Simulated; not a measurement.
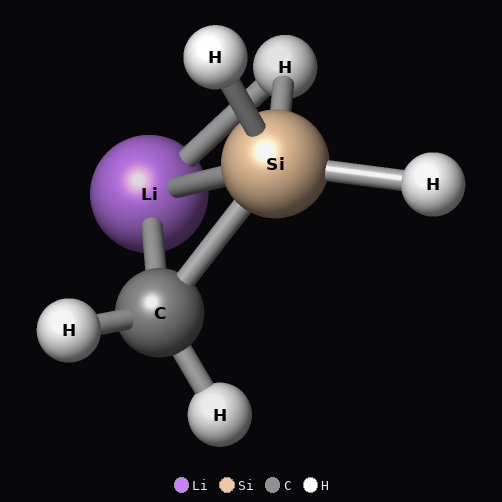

The computed structure is the end point of a PBE-D4/def2-SVP optimisation. No frequency run is at hand to confirm it as a minimum. Method: RKS PBE-D4/def2-SVP.

Give the dipole moment at this level.

Answer. 4.19 D.

What is the dispersion correction?

Answer. −12.5 kJ/mol.

The run behind this (8 atoms in its input) took 28 s of wall time on 2 threads of Arm Neoverse V2. The host was shared, and the program was a development build.
